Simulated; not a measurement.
## Electronic structure of C2HFSn (SMILES C#[C][Sn][F]) in real space

Input

```
basis:
  gaussian:
    orbitals: def2-TZVPD
crystal:
  periodic: [false, false, false]
  atoms:
    - {symbol: C, position_ang: [-0.051738, -0.640499, 1.249951]}
    - {symbol: C, position_ang: [0.412052, -0.415498, 0.126357]}
    - {symbol: F, position_ang: [-0.106064, -0.136415, -2.897802]}
    - {symbol: Sn, position_ang: [1.478295, 0.010138, -1.718201]}
    - {symbol: H, position_ang: [-0.481175, -0.840714, 2.224615]}
hamiltonian:
  xc: {name: PBE0}
output: {forces: true, orbitals: {seedname: orbitals}}
```

Run with:

```sh
dft run input.yaml --threads 1 --pin off --max-ram 2610MiB --events-out events.jsonl --progress --plain --runs-dir runs
```

Geometry: PBE-D3(BJ)/def2-SVP; core potentials replace the inner electrons of Sn.

Method: isolated molecule in a Gaussian basis; Kohn-Sham density functional theory, functional PBE0.

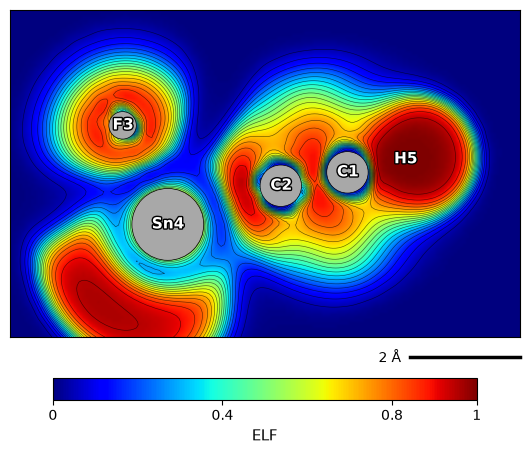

Figure 1. ELF on the molecular plane. Grey discs cover the atomic cores.

### What do the fields say about this system?

Atoms in the plane: C, F, Sn and H. C–C (1.24 Å): the ELF peaks at about 0.85 between the atoms: a short, multiple covalent bond. Sn–F (1.98 Å): the ELF peaks at about 0.80 in the valence shell of F, 0.5 Å from its nucleus, and drops to about 0.15 between the two atoms. C–Sn (2.17 Å): the ELF peaks at about 0.95 in the valence shell of C, 0.7 Å from its nucleus, and drops to about 0.20 between the two atoms. C–H (1.08 Å): the ELF climbs to about 1 towards the hydrogen, as it does in any bond to H: a covalent bond by its length. The ELF also peaks beside F3, away from the bonds: lone-pair regions.

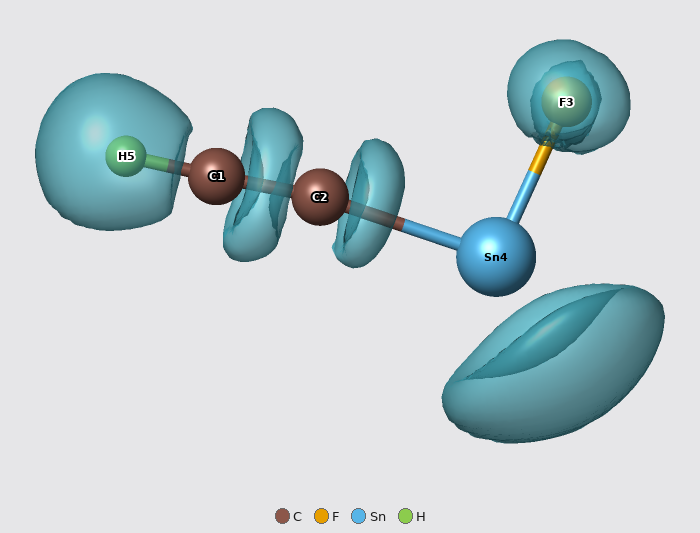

Figure 2. Isosurface of the ELF at 0.8 (cyan), seen across its widest extent. Core shells and regions of very low density are left out.

### Describe the localisation domains.

At this value the surface marks out one region between bonded C–C atoms (shared pairs), one region around a hydrogen nucleus, one lobe of the valence shell of C pointing towards Sn (polar bonds), one lobe on Sn, pointing away from the bonds (lone pairs) and one region wrapped around F (its valence shell).

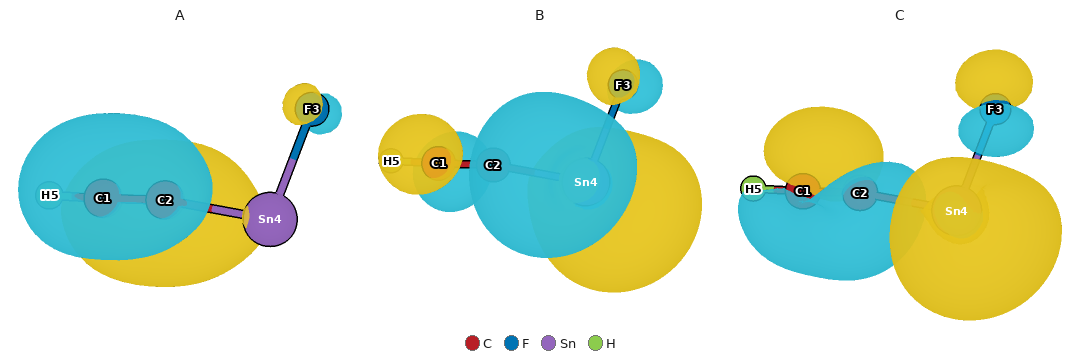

Figure 3. Three frontier orbitals at ±0.08 Å⁻³ᐟ² (yellow and cyan are the two phases), in no order.

### Which picture is the HOMO−1, the HOMO and the LUMO?

A is the HOMO−1 (−8.27 eV). Its weight (Hirshfeld) is mainly on C2 (about 45 %) and C1 (about 45 %); it changes sign across the molecular plane (π type); π-bonding across C1–C2. C is the HOMO (−7.91 eV). It lies mainly on Sn4 (about 45 %), C2 (about 25 %), C1 (about 20 %) and F3 (about 10 %); it is symmetric in the molecular plane (an in-plane orbital: σ, lone-pair or in-plane π type). B is the LUMO (−3.05 eV). Its weight (Hirshfeld) is mainly on Sn4 (about 80 %) and C1 (about 10 %); it changes sign across the molecular plane (π type).

### What is the HOMO–LUMO gap?

4.86 eV between the orbital energies.

The run behind this (5 atoms in its input) took 20 s on one thread of AMD EPYC (Zen 3). The host was shared, so the time is rough. The program was a development build.
